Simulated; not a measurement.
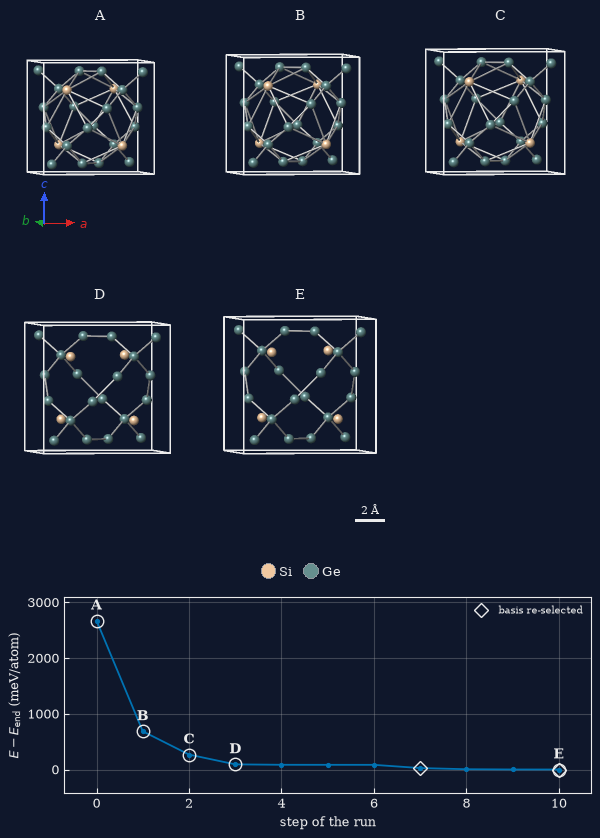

Frames of a relaxation of solid SiGe5 (a generated structure, set up in F-43m) (coarse preliminary run), marked on the history of the run. Style: ball-and-stick. Shown: the conventional cell (4 times the calculation's cell), from a free direction. Lengths and directions refer to the drawn axes.

All numbers below come from DFT PBE, scalar-relativistic, plane waves, PAW. Settings: plane-wave cutoff 420 eV; k-point mesh 4 × 4 × 4; occupations gaussian; smearing width 0.1 eV; no spin polarisation; cell and atoms relaxed; force threshold 0.04 eV/Å; at most 70 steps.

> What happens along the run?

Over 8 accepted moves (10 points after the start) the energy falls by 2673 meV per atom. Largest force component: 14 eV/Å at the start, 0.0085 eV/Å at the end. Pressure: 79.93 GPa at the start and −0.31 GPa at the end. The SCF was repeated twice at an unchanged geometry on a basis and grid sized afresh for the cell, which shifted the energy by 57.9 meV per atom at most. The largest moves relative to the cell, 0.17 Å, are those of Ge atoms. Si stays in place. The drawn cell changes as follows: a = b = c 7.715 → 9.245 Å (+19.8 %); the volume changes by +72.1 %. Near-neighbour distances that change, for instance: Ge–Ge 1.922 → 2.573 Å, Ge–Si 3.150 → 3.782 Å, Ge–Ge 2.164 → 2.428 Å. The space group stays F-43m (No. 216). The run took 55 s on 1 thread of Arm Neoverse V1 (shared host), peak memory 0.41 GiB. Energy changes below include the shifts from bases selected anew. From step 0 to 1: Ge atoms move most (0.14 Å), volume +15.3 %, energy −1987 meV per atom. From step 1 to 2: volume +14.6 %, energy −418 meV per atom. From step 2 to 3: volume +14.3 %, energy −176 meV per atom. From step 3 to 10: volume +13.9 %, energy −92.3 meV per atom.

```
step  E − E(0), meV/atom  largest force component, eV/Å  pressure, GPa  volume, Å³/atom                      note
   0                0.00                        14.3033          79.93           19.133                          
   1            -1987.08                         1.2204          30.38           22.068                          
   2            -2404.97                         0.9159          13.80           25.291                          
   3            -2580.61                         0.3265           2.31           28.907                          
   4            -2588.28                         0.1663           0.15           29.745                          
   5            -2588.88                         0.0903          -0.09           29.829                          
   6            -2589.19                         0.0013           0.01           29.773                          
   7            -2647.06                         0.0140           3.26           29.773  same geometry, new basis
   8            -2667.92                         0.0114           1.33           31.273                          
   9            -2672.41                         0.0087          -0.30           32.927                          
  10            -2672.88                         0.0085          -0.31           32.927  same geometry, new basis
```
